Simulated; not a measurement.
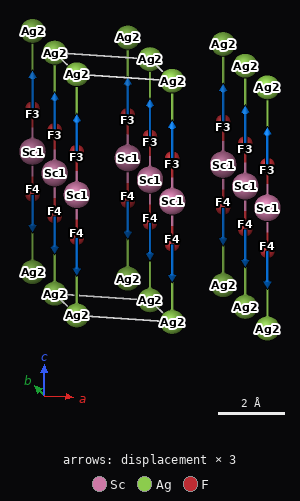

This is a relaxation of a crystal of ScAgF₂ (a generated structure, set up in P6/mmm) (coarse preliminary run). The starting structure is drawn; blue arrows show the displacements (the part carried along by the change of the cell is left out), 3 times their true length.

A ball-and-stick model of the cell of the calculation, repeated 2 × 2 × 1 with one cell outlined, seen slightly off an axis.

These are results of DFT PBE, scalar-relativistic, plane waves, PAW, not measurements.

Input file:
```yaml
crystal:
  lattice:
    - [3.02725313, 0.0, 0.0]
    - [-1.51362657, 2.62167812, 0.0]
    - [0.0, 0.0, 7.50917455]
  atoms:
    - { symbol: Sc, position: [0.0, 0.0, 0.5] }
    - { symbol: Ag, position: [0.0, 0.0, 0.0] }
    - { symbol: F, position: [0.0, 0.0, 0.67724336] }
    - { symbol: F, position: [0.0, 0.0, 0.32275664] }
basis:
  ecutwfc: 420
kpoints:
  mp_grid: { grid: [6, 6, 2] }
hamiltonian:
  xc: pbe
scf:
  occupations: { method: gaussian, width: 0.1 }
  lower_state_search: "off"
output:
  forces: true
  stress: true
  eigenvalues: true
relax:
  adjacent_minimum: "off"
  f_tol: 0.04
  max_steps: 70
  cell: { stress_tol: 0.4 }
```

Run as
```bash
dft run input.yaml --threads 1 --pin off --max-ram 2560MiB --backend cpu --events-out ev --progress --plain --runs-dir out
```

Describe the change and its energy.

Answer. The largest moves relative to the cell, 0.41 Å, are those of F3 and F4. F4 goes along −c. Sc and Ag stay in place. The drawn cell changes as follows: a = b 3.027 → 3.292 Å (+8.7 %), c 7.509 → 8.523 Å (+13.5 %); the volume changes by +34.2 %. Some distances before and after: Sc1–F3 1.331 → 1.922 Å, Sc1–Sc1 3.027 → 3.292 Å, Ag2–F3 2.424 → 2.339 Å. The space group stays P6/mmm (No. 191). Over 9 accepted moves (11 points after the start) the energy falls by 20.039 eV per cell of the calculation. Largest force component: 53 eV/Å at the start, 0.0086 eV/Å at the end. The pressure goes from 136.12 to 0.22 GPa. At 2 points the geometry stayed and the basis and grid were re-selected for the new cell (energy shift of 0.132 eV per cell of the calculation at most each time).

Limits of the set-up: the k-point mesh is coarse for a cell with partly filled bands.

Timing: the PBE cell relaxation behind this (4 atoms in its input) took 17 s (wall time) on one thread of Intel Xeon Platinum 8488C (Sapphire Rapids), with a peak memory of 0.43 GiB. The host was shared with other jobs. The program was a development build.
